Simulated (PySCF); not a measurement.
# C2H3BF2S: NMR shifts at several levels of theory

Aim: compute the NMR shifts of C2H3BF2S (`FB(F)[C@@H]1CS1`) at several levels, and see how far they spread and what each costs.

Computed with PySCF 2.14.0, with density-fitted response routines of our own, on a single molecule in the gas phase. Atoms count from 0, in the outputs and in this text.

### 1 The molecule as given

9 atoms, charge 0, multiplicity 1; geometry from: GFN2-xTB. The atoms were then displaced at random by about 0.01 Å, so the start is not that level's minimum.

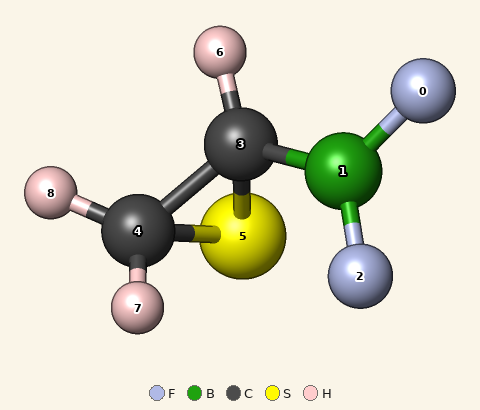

As it starts; fluorine light blue, boron green, carbon dark grey, sulfur yellow, hydrogen pink, atoms numbered.

### 2 Relaxing the molecule at PBE0-D3(BJ)/def2-SVP

Job settings and geometry (Å):

```
{"job": {"xc": "PBE0", "basis": "def2-SVP", "d3": "d3bj", "grid": 1, "shake": 0.01, "kind": "geom"}, "charge": 0, "multiplicity": 1}
F      2.319880     1.155580    -0.080200
B      1.369490     0.249220    -0.221490
F      1.781460    -0.884960    -0.735100
C     -0.078970     0.500590     0.174080
C     -1.102170    -0.625480     0.233920
S     -1.269110     0.368360    -1.244880
H     -0.324000     1.367790     0.786430
H     -0.723380    -1.621540     0.083240
H     -1.915390    -0.526720     0.970270
```

The run is started by

```
$ OMP_NUM_THREADS=1 python probes_run.py task.json out
```

One launch serves the whole session: the jobs run in the order shown.

Log:

```text
step   0  E = -700.05134794  max force = 0.037098
step   1  E = -700.05372757  max force = 0.008135
step   2  E = -700.05401888  max force = 0.004298
step   3  E = -700.05428433  max force = 0.002415
step   4  E = -700.05432779  max force = 0.001571
step   5  E = -700.05435427  max force = 0.001141
step   6  E = -700.05436152  max force = 0.000779
step   7  E = -700.05436677  max force = 0.000727
step   8  E = -700.05437038  max force = 0.000677
step   9  E = -700.05437127  max force = 0.000786
step  10  E = -700.05437230  max force = 0.000465
step  11  E = -700.05437422  max force = 0.000207
optimisation converged
```

It took 40 s on 1 thread of Arm Neoverse V2, shared host; peak memory 0.42 GiB.

Step by step:

```
step  energy from step 0 (eV)  largest force component (eV/Å)
   0                   0.0000                          1.9077
   1                  -0.0648                          0.4183
   2                  -0.0727                          0.2210
   3                  -0.0799                          0.1242
   4                  -0.0811                          0.0808
   5                  -0.0818                          0.0587
   6                  -0.0820                          0.0401
   7                  -0.0821                          0.0374
   8                  -0.0822                          0.0348
   9                  -0.0823                          0.0404
  10                  -0.0823                          0.0239
  11                  -0.0823                          0.0106
```

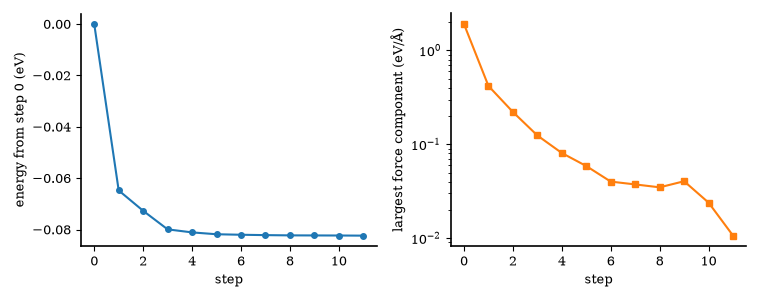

Energy and largest force along the relaxation.

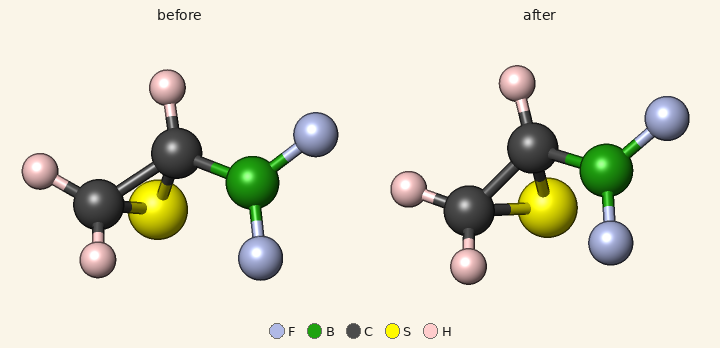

Before and after, at one scale.

Close pairs (by a distance rule), those that changed most:

| bond | before (Å) | after (Å) | change (Å) |
| --- | --- | --- | --- |
| C3–C4 | 1.523 | 1.481 | -0.042 |
| B1–C3 | 1.522 | 1.553 | +0.031 |
| C4–H7 | 1.076 | 1.095 | +0.019 |
| C4–S5 | 1.790 | 1.804 | +0.015 |
| C3–S5 | 1.857 | 1.842 | -0.014 |
| B1–F2 | 1.311 | 1.320 | +0.009 |
| C4–H8 | 1.101 | 1.094 | -0.007 |
| C3–H6 | 1.090 | 1.095 | +0.006 |

The final coordinates are the input of the step that follows.

```csv
at the end point,value
point group (found at 0.08 Å tolerance),C1
"rotational constants (GHz, main isotopes)","5.322, 1.952, 1.764"
dipole moment (D),2.26
```

### 3 Shielding tensors: PBE0/6-31G*

Job settings and geometry (Å):

```
{"job": {"kind": "nmr", "xc": "PBE0", "basis": "6-31G*", "pop": true}, "charge": 0, "multiplicity": 1}
F      2.259543     1.198703     0.228244
B      1.372197     0.235826     0.057698
F      1.824484    -0.950522    -0.304760
C     -0.147195     0.484553     0.261028
C     -1.099933    -0.611642    -0.028848
S     -0.880900     0.505396    -1.428918
H     -0.484871     1.308154     0.898798
H     -0.702538    -1.622473    -0.166658
H     -2.083667    -0.562764     0.447853
```

Level: GIAO PBE0/6-31G* NMR shielding, non-relativistic, gas phase.

Log:

```text
coarse grid: 8920 points
cycle   1  E = -700.3392883940  dE =  7.899e-01  |g| = 6.218e-01  |ddm| = 3.055e+00
cycle   2  E = -700.2890392093  dE =  5.025e-02  |g| = 8.589e-01  |ddm| = 9.989e-01
cycle   3  E = -700.4053828976  dE = -1.163e-01  |g| = 5.200e-02  |ddm| = 5.691e-01
cycle   4  E = -700.4058925307  dE = -5.096e-04  |g| = 2.665e-02  |ddm| = 6.977e-02
cycle   5  E = -700.4060623400  dE = -1.698e-04  |g| = 6.868e-03  |ddm| = 3.131e-02
cycle   6  E = -700.4060771250  dE = -1.479e-05  |g| = 2.062e-03  |ddm| = 1.286e-02
cycle   7  E = -700.4060783759  dE = -1.251e-06  |g| = 3.637e-04  |ddm| = 2.624e-03
final grid: 84696 points
cycle   8  E = -700.3737519650  dE = -2.096e-05  |g| = 7.725e-03  |ddm| = 2.171e-02
cycle   9  E = -700.3737255460  dE =  2.642e-05  |g| = 1.230e-02  |ddm| = 2.037e-02
cycle  10  E = -700.3737685965  dE = -4.305e-05  |g| = 4.838e-04  |ddm| = 1.343e-02
cycle  11  E = -700.3737686543  dE = -5.788e-08  |g| = 1.660e-04  |ddm| = 6.727e-04
cycle  12  E = -700.3737686583  dE = -3.960e-09  |g| = 4.836e-05  |ddm| = 1.308e-04
cycle  13  E = -700.3737686588  dE = -5.234e-10  |g| = 5.134e-06  |ddm| = 5.790e-05
converged SCF energy = -700.3737686588

GIAO shielding tensors (ppm)
atom      isotropic    diamagn.    paramagn.     s11        s22        s33       span
  0 F      270.812     465.778    -194.965    112.014    310.334    390.089    278.075
  1 B       90.891     196.928    -106.036     73.094     94.120    105.460     32.366
  2 F      294.198     468.817    -174.619    153.415    332.504    396.675    243.260
  3 C      180.308     255.130     -74.822    146.721    190.161    204.043     57.323
  4 C      170.350     254.918     -84.567    145.651    176.645    188.755     43.104
  5 S      746.625    1055.010    -308.385    281.803    818.481   1139.591    857.788
  6 H       30.063      29.950       0.113     24.111     26.213     39.863     15.752
  7 H       29.426      30.364      -0.939     23.468     26.439     38.370     14.903
  8 H       29.472      29.448       0.023     23.738     25.297     39.380     15.642
```

It took 6.6 s on 1 thread of Arm Neoverse V2, shared host; peak memory 0.5 GiB.

Shifts follow as δ = σ(reference) − σ, with reference shieldings (ppm) from runs at the same level and on the same kind of geometry: 1H TMS 31.96, 13C TMS 194.1, 19F CFCl3 198.9, 11B BF3·OEt2 112.3, 33S CS2 546. The references are single molecules in the gas phase, so shifts against H2O, NH3, PH3, H3PO4 or CFCl3 are not on the usual liquid scales and can be off by tens of ppm. Atoms listed in one row are averaged.

| atoms | environment | σ (ppm) | δ (ppm) |
| --- | --- | --- | --- |
| C4 | thiirane ring carbon | 170.4 | 23.8 |
| C3 | thiirane ring carbon | 180.3 | 13.8 |
| H7 | hydrogen on a thiirane ring carbon | 29.43 | 2.54 |
| H8 | hydrogen on a thiirane ring carbon | 29.47 | 2.49 |
| H6 | hydrogen on a thiirane ring carbon | 30.06 | 1.90 |
| F0, F2 | fluorine bonded to B | 282.5 | -83.6 |
| B1 | boron bonded to C, 2 F | 90.9 | 21.4 |
| S5 | sulfide sulfur | 747 | -201 |

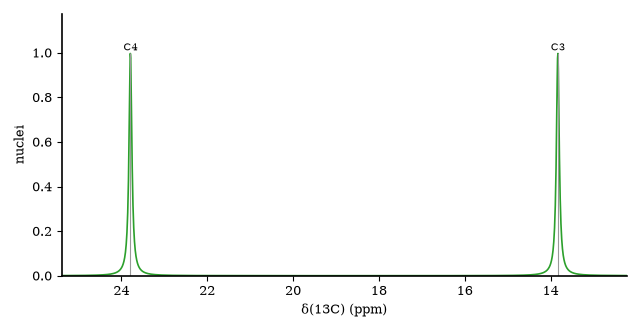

13C lines at the computed shifts, without couplings. Lines are broadened to a width of 0.08 ppm (Lorentzian).

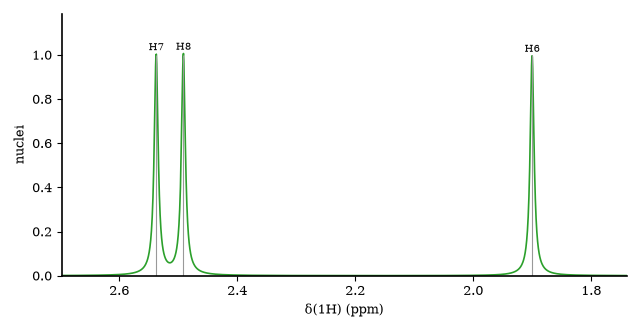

1H lines at the computed shifts, without couplings. Lines are broadened to a width of 0.01 ppm (Lorentzian).

Charges from the same density, by scheme (e):

| atoms | Mulliken | IAO | Hirshfeld | ESP fit |
| --- | --- | --- | --- | --- |
| F0, F2 | -0.26 | -0.31 | -0.13 | -0.25 |
| B1 | 0.70 | 0.72 | 0.28 | 0.64 |
| C3 | -0.46 | -0.34 | -0.09 | -0.28 |
| C4 | -0.46 | -0.31 | -0.05 | -0.22 |
| S5 | 0.03 | 0.03 | -0.07 | -0.13 |

Hirshfeld charges:

| atom | value (e) |
| --- | --- |
| F0 | -0.13 |
| B1 | 0.28 |
| F2 | -0.12 |
| C3 | -0.09 |
| C4 | -0.05 |
| S5 | -0.07 |
| H6 | 0.06 |
| H7 | 0.06 |
| H8 | 0.06 |

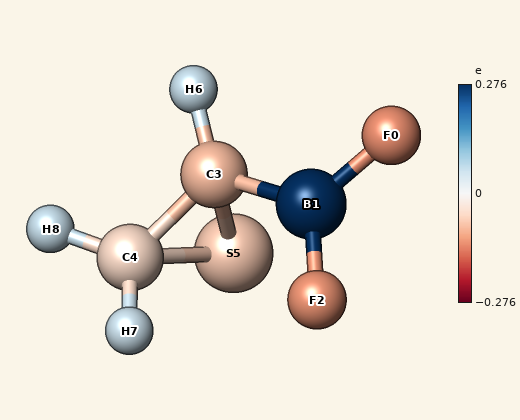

Hirshfeld charges, as colours on the atoms.

Mayer bond orders: F0–B1 1.17, B1–F2 1.16, B1–C3 0.94, C3–C4 0.97, C4–S5 0.95, S5–C3 0.91.

Ring of atoms C3, C4, S5: NICS(0) -49.0, NICS(1) -8.7, NICS(1)zz -25.2 ppm (means of both faces).

In rings of three or four atoms NICS is ruled by the nearby σ bonds, so it says little on aromaticity.

### 4 NMR shieldings: PBE0/6-311+G(2d,p)

The job, as its differences from that of step 3:

```diff
@@ -1,2 +1,2 @@
-{"job": {"kind": "nmr", "xc": "PBE0", "basis": "6-31G*", "pop": true}, "charge": 0, "multiplicity": 1}
+{"job": {"kind": "nmr", "xc": "PBE0", "basis": "6-311+G(2d,p)", "pop": true}, "charge": 0, "multiplicity": 1}
 F      2.259543     1.198703     0.228244
```

With the program's defaults for keys left out, this is: GIAO PBE0/6-311+G(2d,p) NMR shielding, non-relativistic, gas phase.

Log:

```text
coarse grid: 8920 points
cycle   1  E = -700.4403385190  dE =  7.793e-01  |g| = 6.246e-01  |ddm| = 2.864e+00
cycle   2  E = -700.3848951385  dE =  5.544e-02  |g| = 9.000e-01  |ddm| = 1.011e+00
cycle   3  E = -700.5010146257  dE = -1.161e-01  |g| = 5.328e-02  |ddm| = 5.105e-01
cycle   4  E = -700.5013482279  dE = -3.336e-04  |g| = 3.456e-02  |ddm| = 7.599e-02
cycle   5  E = -700.5016245944  dE = -2.764e-04  |g| = 7.936e-03  |ddm| = 3.342e-02
cycle   6  E = -700.5016409292  dE = -1.633e-05  |g| = 3.312e-03  |ddm| = 1.445e-02
cycle   7  E = -700.5016435985  dE = -2.669e-06  |g| = 5.172e-04  |ddm| = 3.913e-03
final grid: 84696 points
cycle   8  E = -700.5082995657  dE = -5.681e-05  |g| = 8.647e-03  |ddm| = 4.758e-02
cycle   9  E = -700.5082743540  dE =  2.521e-05  |g| = 1.277e-02  |ddm| = 1.625e-02
cycle  10  E = -700.5083144301  dE = -4.008e-05  |g| = 1.248e-03  |ddm| = 1.248e-02
cycle  11  E = -700.5083148432  dE = -4.131e-07  |g| = 4.096e-04  |ddm| = 1.540e-03
cycle  12  E = -700.5083148661  dE = -2.286e-08  |g| = 5.964e-05  |ddm| = 2.329e-04
cycle  13  E = -700.5083148668  dE = -7.155e-10  |g| = 1.445e-05  |ddm| = 1.079e-04
converged SCF energy = -700.5083148668

GIAO shielding tensors (ppm)
atom      isotropic    diamagn.    paramagn.     s11        s22        s33       span
  0 F      262.157     465.781    -203.624    104.371    304.422    377.679    273.309
  1 B       78.224     196.692    -118.468     56.489     83.094     95.088     38.599
  2 F      288.430     472.847    -184.417    152.915    323.167    389.208    236.292
  3 C      171.015     243.856     -72.840    135.154    180.428    197.465     62.311
  4 C      161.227     248.225     -86.998    134.687    168.109    180.884     46.197
  5 S      711.151    1055.095    -343.944    224.698    778.282   1130.473    905.775
  6 H       29.446      29.983      -0.537     23.523     25.521     39.296     15.773
  7 H       28.875      30.477      -1.601     22.796     25.799     38.030     15.234
  8 H       28.945      29.965      -1.019     22.994     24.911     38.931     15.936
```

Wall time 16 s (1 thread of Arm Neoverse V2, shared host); peak memory 0.86 GiB.

Key values: δ C4 25.2, C3 15.4, F0 -100.5, B1 24.2, H7 2.63, H8 2.56 ppm (means over like atoms).

### 5 Nuclear shieldings: PBE0/def2-SVP

The job, as its differences from that of step 4:

```diff
@@ -1,2 +1,2 @@
-{"job": {"kind": "nmr", "xc": "PBE0", "basis": "6-311+G(2d,p)", "pop": true}, "charge": 0, "multiplicity": 1}
+{"job": {"kind": "nmr", "xc": "PBE0", "basis": "def2-SVP", "pop": true}, "charge": 0, "multiplicity": 1}
 F      2.259543     1.198703     0.228244
```

Method: GIAO PBE0/def2-SVP NMR shielding, non-relativistic, gas phase.

Log:

```text
coarse grid: 8920 points
cycle   1  E = -699.9117636045  dE =  7.446e-01  |g| = 5.958e-01  |ddm| = 3.375e+00
cycle   2  E = -699.8621939609  dE =  4.957e-02  |g| = 8.333e-01  |ddm| = 1.057e+00
cycle   3  E = -699.9734206646  dE = -1.112e-01  |g| = 4.809e-02  |ddm| = 5.971e-01
cycle   4  E = -699.9738109427  dE = -3.903e-04  |g| = 2.695e-02  |ddm| = 6.516e-02
cycle   5  E = -699.9739863426  dE = -1.754e-04  |g| = 6.874e-03  |ddm| = 3.248e-02
cycle   6  E = -699.9740006051  dE = -1.426e-05  |g| = 1.869e-03  |ddm| = 1.320e-02
cycle   7  E = -699.9740015844  dE = -9.793e-07  |g| = 3.839e-04  |ddm| = 2.466e-03
final grid: 84696 points
cycle   8  E = -700.0480891625  dE = -3.353e-05  |g| = 7.301e-03  |ddm| = 2.349e-02
cycle   9  E = -700.0480668598  dE =  2.230e-05  |g| = 1.138e-02  |ddm| = 1.922e-02
cycle  10  E = -700.0481034375  dE = -3.658e-05  |g| = 6.091e-04  |ddm| = 1.291e-02
cycle  11  E = -700.0481035262  dE = -8.872e-08  |g| = 2.264e-04  |ddm| = 8.427e-04
cycle  12  E = -700.0481035339  dE = -7.697e-09  |g| = 4.453e-05  |ddm| = 1.740e-04
cycle  13  E = -700.0481035344  dE = -4.629e-10  |g| = 7.219e-06  |ddm| = 6.369e-05
converged SCF energy = -700.0481035344

GIAO shielding tensors (ppm)
atom      isotropic    diamagn.    paramagn.     s11        s22        s33       span
  0 F      271.760     459.338    -187.577    113.050    309.715    392.516    279.466
  1 B       87.854     201.892    -114.038     67.138     92.945    103.480     36.341
  2 F      295.053     462.402    -167.349    152.782    332.027    400.350    247.568
  3 C      179.808     252.065     -72.257    144.858    191.010    203.556     58.698
  4 C      169.777     249.893     -80.116    143.473    176.584    189.275     45.802
  5 S      749.258    1054.856    -305.598    297.732    824.091   1125.950    828.217
  6 H       29.718      30.788      -1.070     23.590     25.789     39.775     16.185
  7 H       29.088      30.432      -1.343     22.945     26.175     38.146     15.201
  8 H       29.120      29.378      -0.258     23.233     24.877     39.249     16.015
```

Run time: 6.7 s. Hardware: 1 thread of Arm Neoverse V2, shared host; peak memory 0.52 GiB.

This run: δ C4 23.9, C3 13.9, F0 -68.8, B1 22.8, H7 2.25, H8 2.22 ppm (means over like atoms).

### 6 NMR shieldings: PBE0/def2-TZVP

The job, as its differences from that of step 5:

```diff
@@ -1,2 +1,2 @@
-{"job": {"kind": "nmr", "xc": "PBE0", "basis": "def2-SVP", "pop": true}, "charge": 0, "multiplicity": 1}
+{"job": {"kind": "nmr", "xc": "PBE0", "basis": "def2-TZVP", "pop": true}, "charge": 0, "multiplicity": 1}
 F      2.259543     1.198703     0.228244
```

With the program's defaults for keys left out, this is: GIAO PBE0/def2-TZVP NMR shielding, non-relativistic, gas phase.

Log:

```text
coarse grid: 8920 points
cycle   1  E = -700.4795094791  dE =  7.829e-01  |g| = 6.216e-01  |ddm| = 2.494e+00
cycle   2  E = -700.4253045240  dE =  5.420e-02  |g| = 9.006e-01  |ddm| = 7.744e-01
cycle   3  E = -700.5406848468  dE = -1.154e-01  |g| = 5.022e-02  |ddm| = 4.263e-01
cycle   4  E = -700.5410080125  dE = -3.232e-04  |g| = 3.408e-02  |ddm| = 6.717e-02
cycle   5  E = -700.5412744163  dE = -2.664e-04  |g| = 7.916e-03  |ddm| = 2.641e-02
cycle   6  E = -700.5412914176  dE = -1.700e-05  |g| = 2.962e-03  |ddm| = 1.110e-02
cycle   7  E = -700.5412935186  dE = -2.101e-06  |g| = 5.280e-04  |ddm| = 3.249e-03
final grid: 84696 points
cycle   8  E = -700.5412581988  dE = -1.143e-04  |g| = 8.928e-03  |ddm| = 4.920e-02
cycle   9  E = -700.5412321945  dE =  2.600e-05  |g| = 1.304e-02  |ddm| = 1.444e-02
cycle  10  E = -700.5412737030  dE = -4.151e-05  |g| = 1.355e-03  |ddm| = 1.055e-02
cycle  11  E = -700.5412741930  dE = -4.900e-07  |g| = 4.824e-04  |ddm| = 1.390e-03
cycle  12  E = -700.5412742251  dE = -3.206e-08  |g| = 8.058e-05  |ddm| = 2.292e-04
cycle  13  E = -700.5412742263  dE = -1.282e-09  |g| = 1.598e-05  |ddm| = 9.019e-05
cycle  14  E = -700.5412742264  dE = -4.979e-11  |g| = 5.956e-06  |ddm| = 1.754e-05
converged SCF energy = -700.5412742264

GIAO shielding tensors (ppm)
atom      isotropic    diamagn.    paramagn.     s11        s22        s33       span
  0 F      259.540     462.273    -202.733     97.061    304.817    376.741    279.681
  1 B       78.893     198.210    -119.318     57.279     83.458     95.942     38.663
  2 F      286.336     464.970    -178.633    144.344    325.704    388.959    244.615
  3 C      171.818     245.769     -73.951    135.904    181.432    198.118     62.215
  4 C      161.575     246.040     -84.465    135.345    168.199    181.180     45.835
  5 S      700.034    1053.465    -353.431    204.480    766.169   1129.454    924.974
  6 H       29.461      29.566      -0.105     23.541     25.553     39.287     15.746
  7 H       28.907      29.587      -0.680     22.818     25.867     38.037     15.219
  8 H       28.940      28.870       0.070     22.985     24.893     38.943     15.959
```

It took 20 s on 1 thread of Arm Neoverse V2, shared host; peak memory 0.97 GiB.

Key values: δ C4 25.1, C3 14.8, F0 -94.1, B1 23.7, H7 2.57, H8 2.54 ppm (means over like atoms).

### 7 Nuclear shieldings: PBE0/cc-pVDZ

The job, as its differences from that of step 6:

```diff
@@ -1,2 +1,2 @@
-{"job": {"kind": "nmr", "xc": "PBE0", "basis": "def2-TZVP", "pop": true}, "charge": 0, "multiplicity": 1}
+{"job": {"kind": "nmr", "xc": "PBE0", "basis": "cc-pVDZ", "pop": true}, "charge": 0, "multiplicity": 1}
 F      2.259543     1.198703     0.228244
```

Method: GIAO PBE0/cc-pVDZ NMR shielding, non-relativistic, gas phase.

Log:

```text
coarse grid: 8920 points
cycle   1  E = -700.3448920330  dE =  8.211e-01  |g| = 6.022e-01  |ddm| = 5.760e+00
cycle   2  E = -700.2933093726  dE =  5.158e-02  |g| = 8.467e-01  |ddm| = 1.845e+00
cycle   3  E = -700.4078750728  dE = -1.146e-01  |g| = 5.223e-02  |ddm| = 1.021e+00
cycle   4  E = -700.4083641210  dE = -4.890e-04  |g| = 2.781e-02  |ddm| = 1.243e-01
cycle   5  E = -700.4085515361  dE = -1.874e-04  |g| = 7.224e-03  |ddm| = 4.899e-02
cycle   6  E = -700.4085673574  dE = -1.582e-05  |g| = 2.044e-03  |ddm| = 1.816e-02
cycle   7  E = -700.4085685486  dE = -1.191e-06  |g| = 3.973e-04  |ddm| = 4.257e-03
final grid: 84696 points
cycle   8  E = -700.4159899879  dE = -3.319e-05  |g| = 7.769e-03  |ddm| = 5.033e-02
cycle   9  E = -700.4159631690  dE =  2.682e-05  |g| = 1.235e-02  |ddm| = 3.222e-02
cycle  10  E = -700.4160062220  dE = -4.305e-05  |g| = 6.434e-04  |ddm| = 2.014e-02
cycle  11  E = -700.4160063239  dE = -1.019e-07  |g| = 2.311e-04  |ddm| = 1.104e-03
cycle  12  E = -700.4160063319  dE = -7.919e-09  |g| = 4.875e-05  |ddm| = 3.200e-04
cycle  13  E = -700.4160063324  dE = -5.914e-10  |g| = 9.586e-06  |ddm| = 9.050e-05
converged SCF energy = -700.4160063324

GIAO shielding tensors (ppm)
atom      isotropic    diamagn.    paramagn.     s11        s22        s33       span
  0 F      267.041     458.327    -191.286    104.976    307.144    389.003    284.027
  1 B       90.698     206.153    -115.455     68.960     97.655    105.479     36.519
  2 F      291.141     461.448    -170.307    148.749    329.704    394.970    246.221
  3 C      180.606     250.227     -69.622    146.691    190.840    204.286     57.595
  4 C      171.427     251.071     -79.644    145.880    178.209    190.193     44.313
  5 S      754.689    1056.546    -301.857    314.214    823.268   1126.585    812.371
  6 H       29.600      30.831      -1.231     23.598     25.721     39.480     15.881
  7 H       28.928      30.891      -1.963     22.773     26.003     38.008     15.235
  8 H       28.956      29.544      -0.588     23.054     24.859     38.955     15.901
```

Run time: 7.5 s. Hardware: 1 thread of Arm Neoverse V2, shared host; peak memory 0.56 GiB.

In short: δ C4 25.3, C3 16.1, F0 -78.2, B1 23.1, H7 2.36, H8 2.33 ppm (means over like atoms).

### 8 NMR shieldings: PBE0/cc-pVTZ

The job, as its differences from that of step 7:

```diff
@@ -1,2 +1,2 @@
-{"job": {"kind": "nmr", "xc": "PBE0", "basis": "cc-pVDZ", "pop": true}, "charge": 0, "multiplicity": 1}
+{"job": {"kind": "nmr", "xc": "PBE0", "basis": "cc-pVTZ", "pop": true}, "charge": 0, "multiplicity": 1}
 F      2.259543     1.198703     0.228244
```

Level: GIAO PBE0/cc-pVTZ NMR shielding, non-relativistic, gas phase.

Log:

```text
coarse grid: 8920 points
cycle   1  E = -700.4684065240  dE =  7.825e-01  |g| = 6.186e-01  |ddm| = 5.976e+00
cycle   2  E = -700.4160938427  dE =  5.231e-02  |g| = 8.986e-01  |ddm| = 1.616e+00
cycle   3  E = -700.5289981532  dE = -1.129e-01  |g| = 4.881e-02  |ddm| = 8.913e-01
cycle   4  E = -700.5293168325  dE = -3.187e-04  |g| = 3.333e-02  |ddm| = 1.239e-01
cycle   5  E = -700.5295715101  dE = -2.547e-04  |g| = 7.975e-03  |ddm| = 5.072e-02
cycle   6  E = -700.5295894953  dE = -1.799e-05  |g| = 2.548e-03  |ddm| = 1.521e-02
cycle   7  E = -700.5295911360  dE = -1.641e-06  |g| = 5.400e-04  |ddm| = 4.085e-03
final grid: 84696 points
cycle   8  E = -700.5324997440  dE = -1.180e-04  |g| = 8.267e-03  |ddm| = 9.938e-02
cycle   9  E = -700.5324734056  dE =  2.634e-05  |g| = 1.260e-02  |ddm| = 2.798e-02
cycle  10  E = -700.5325149887  dE = -4.158e-05  |g| = 1.078e-03  |ddm| = 1.804e-02
cycle  11  E = -700.5325153004  dE = -3.117e-07  |g| = 3.813e-04  |ddm| = 1.609e-03
cycle  12  E = -700.5325153188  dE = -1.842e-08  |g| = 9.321e-05  |ddm| = 4.378e-04
cycle  13  E = -700.5325153205  dE = -1.757e-09  |g| = 1.255e-05  |ddm| = 1.246e-04
cycle  14  E = -700.5325153206  dE = -3.183e-11  |g| = 5.069e-06  |ddm| = 2.215e-05
converged SCF energy = -700.5325153206

GIAO shielding tensors (ppm)
atom      isotropic    diamagn.    paramagn.     s11        s22        s33       span
  0 F      259.230     464.234    -205.004     98.078    305.727    373.884    275.806
  1 B       79.494     196.919    -117.426     58.754     83.643     96.083     37.329
  2 F      286.000     467.914    -181.914    145.064    327.737    385.198    240.135
  3 C      171.970     245.915     -73.945    136.280    181.372    198.258     61.977
  4 C      161.979     246.941     -84.963    136.003    168.575    181.358     45.355
  5 S      728.344    1055.364    -327.020    278.080    789.318   1117.632    839.552
  6 H       29.302      29.315      -0.014     23.296     25.334     39.275     15.979
  7 H       28.737      29.752      -1.015     22.594     25.641     37.976     15.382
  8 H       28.773      28.943      -0.170     22.743     24.649     38.928     16.185
```

It took 24 s on 1 thread of Arm Neoverse V2, shared host; peak memory 0.96 GiB.

This run: δ C4 25.3, C3 15.3, F0 -90.0, B1 23.3, H7 2.55, H8 2.52 ppm (means over like atoms).

(Part 1 of 2 ends here.)
